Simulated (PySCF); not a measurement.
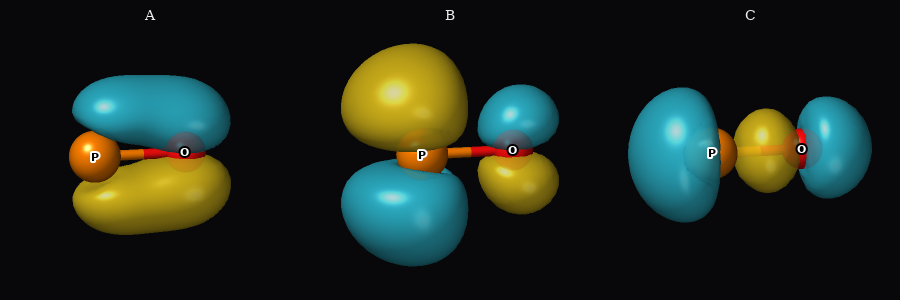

*PO (charge +1). Three frontier orbitals, each drawn at the value that holds 80 % of its norm (yellow and cyan are the two phases), in no order; of a degenerate pair one member is drawn.*

All numbers below come from PySCF, PBE0/cc-pVDZ(-PP), non-relativistic Hamiltonian with scalar-relativistic core potentials where named, at a bond length of 1.432 Å.

Question: Label each orbital by symmetry, say whether it is occupied, and order them by energy.

Answer: Orbital A: π, occupied, −19.92 eV; bonding, with no node between the atoms.
Orbital C: σ, occupied, −19.62 eV; shared between the atoms (P 50 %, O 50 %).
Orbital B: π, empty, −11.27 eV; mainly on P (80 %).
